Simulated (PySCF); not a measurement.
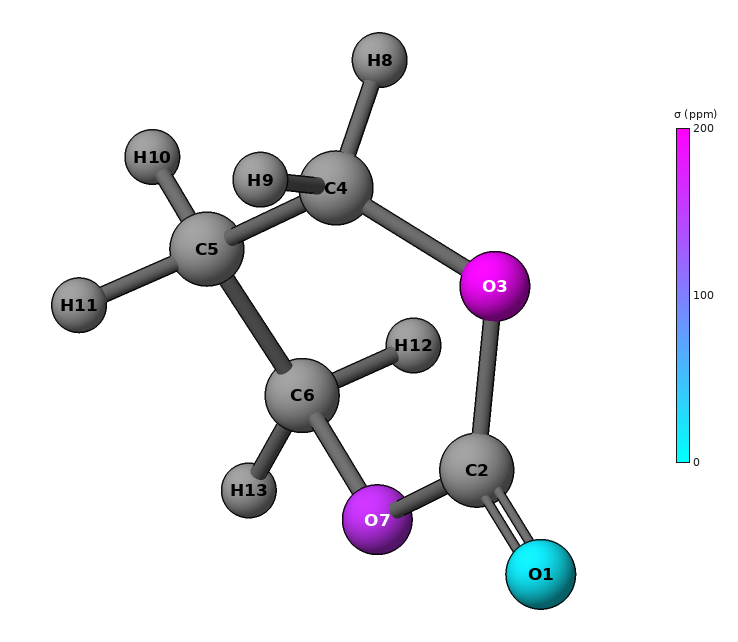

Atoms are coloured by their isotropic NMR shieldings (O only, the others grey). Geometry: a frame of a GFN2-xTB molecular-dynamics simulation, not a minimum. Method: GIAO PBE0/pcSseg-1 NMR shielding, non-relativistic, gas phase (PySCF 2.14.0).

Give the isotropic NMR shieldings of the O atoms atom by atom.

| atom | σ (ppm) |
| --- | --- |
| O1 | 14.0 |
| O3 | 191.5 |
| O7 | 157.9 |

Run time: the PBE0/pcSseg-1 NMR shielding run behind this (13 atoms in its input) needed 36 s of wall time on one thread (processor not recorded).
